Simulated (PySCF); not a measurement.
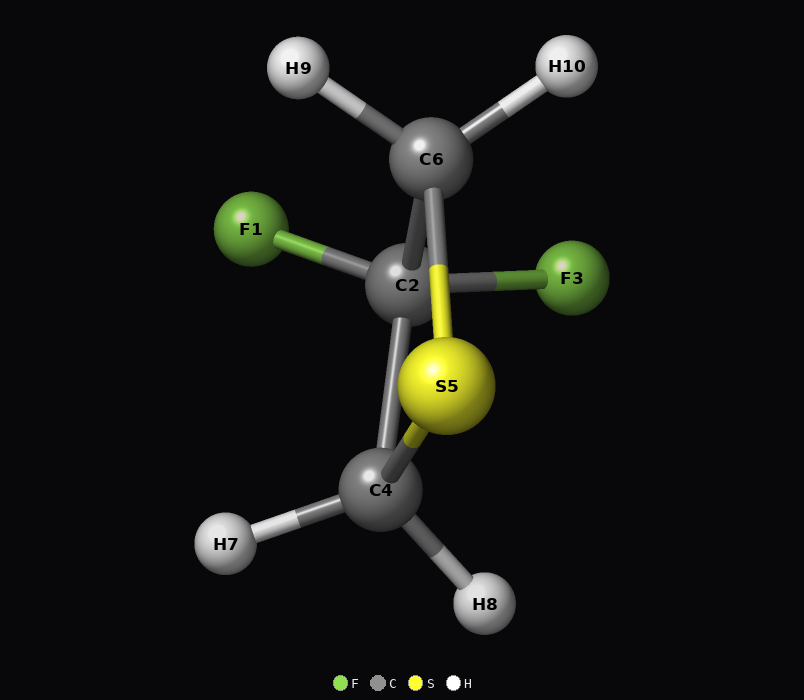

The computed structure is the end point of a PBE0-D3(BJ)/def2-SVP optimisation. No frequency run is at hand to confirm it as a minimum. Method: B3LYP/pcJ-1 indirect spin-spin coupling, non-relativistic, gas phase (PySCF 2.14.0). Isotopes: 13C, 19F, 1H, 33S.

Give the spin–spin coupling constants of these pairs, with the number of bonds between them: F1/C2, C2/F3, F1/C6, F1/F3, F1/C4, F3/C4, F3/C6, F1/S5, F1/H7, F3/H9, F3/H7, F3/H10, F3/S5, F3/H8.

```csv
pair,bonds apart,J (Hz)
"F1, C2",1,−339.1
"C2, F3",1,−330.7
"F1, C6",2,27.9
"F1, F3",2,148.8
"F1, C4",2,27.8
"F3, C4",2,29.7
"F3, C6",2,29.7
"F1, S5",3,−11.8
"F1, H7",3,14.4
"F3, H9",3,16.3
"F3, H7",3,16.3
"F3, H10",3,18.6
"F3, S5",3,−2.2
"F3, H8",3,18.5
```

Density functionals are unreliable for couplings to fluorine, so those rows may be far off.

The B3LYP/pcJ-1 indirect spin-spin coupling run behind this (10 atoms in its input) took 21 s of wall time on one thread (processor not recorded).
